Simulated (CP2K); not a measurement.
# Benzaldehyde: bond lengths and angles

Benzaldehyde (C₇H₆O), its geometry optimised with PBE in CP2K. Hydrogen atoms carry no label.

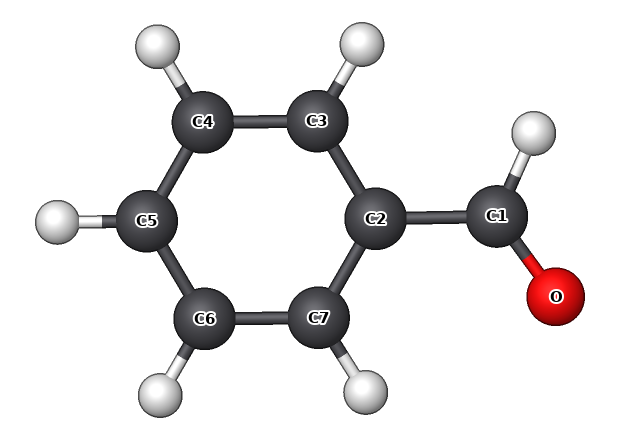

All atoms other than hydrogen lie in one plane, to within 0.01 Å. Among the bonds without hydrogen the shortest is an O–C bond with 1.227 Å, the longest a C–C bond with 1.480 Å. The six bonds of the carbon ring measure 1.392–1.406 Å, between a single bond (about 1.54 Å) and a double bond (about 1.34 Å), as usual in a benzene ring.

```
 bond  length (Å)
 O–C1       1.227
C1–C2       1.480
C2–C3       1.404
C2–C7       1.406
C3–C4       1.396
C4–C5       1.399
C5–C6       1.402
C6–C7       1.392
```

| angle | degrees |
| --- | --- |
| O–C1–C2 | 125.0 |
| C1–C2–C3 | 119.6 |
| C1–C2–C7 | 120.6 |
| C3–C2–C7 | 119.8 |
| C2–C3–C4 | 120.1 |
| C3–C4–C5 | 119.8 |
| C4–C5–C6 | 120.3 |
| C5–C6–C7 | 120.0 |
| C2–C7–C6 | 120.0 |

Run time: 1.9 min on 4 threads of Arm Neoverse V2, shared host (CP2K, relaxation, PBE, C7H6O, 14 atoms, basis TZV2P-MOLOPT).
